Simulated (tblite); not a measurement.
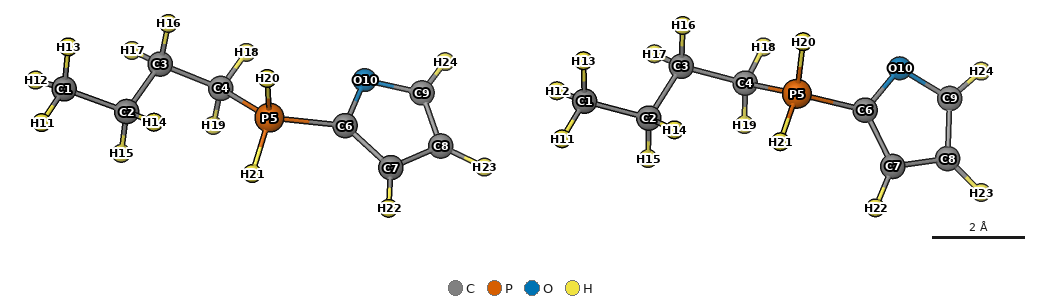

Two geometries of C8H14OP (charge +1), drawn at one scale. One is the start of a relaxation, the other its converged end. A ball-and-stick model, seen at a tilt.

Computed with tblite, GFN2-xTB geometry optimisation, gas phase. 

Q: Which of the two is the end point?

A: The left one is the relaxed one. Over 144 geometry steps the energy falls by 0.310 eV. The largest move after the best rigid fit is that of H21, 0.94 Å. By element the largest moves are H 0.94 Å, P 0.60 Å, O 0.46 Å, C 0.45 Å. Among the contacts that change: P5–C6 1.733 → 1.770 Å, C9–O10 1.367 → 1.332 Å, P5–H21 1.404 → 1.372 Å, P5–H20 1.410 → 1.381 Å. Among the angles between lasting bonds that change: P5–C6–O10 124.3° → 114.9°, P5–C6–C7 125.7° → 134.9°, C4–P5–C6 102.2° → 110.4°. Groups turn about P5–C6 by about 35°.
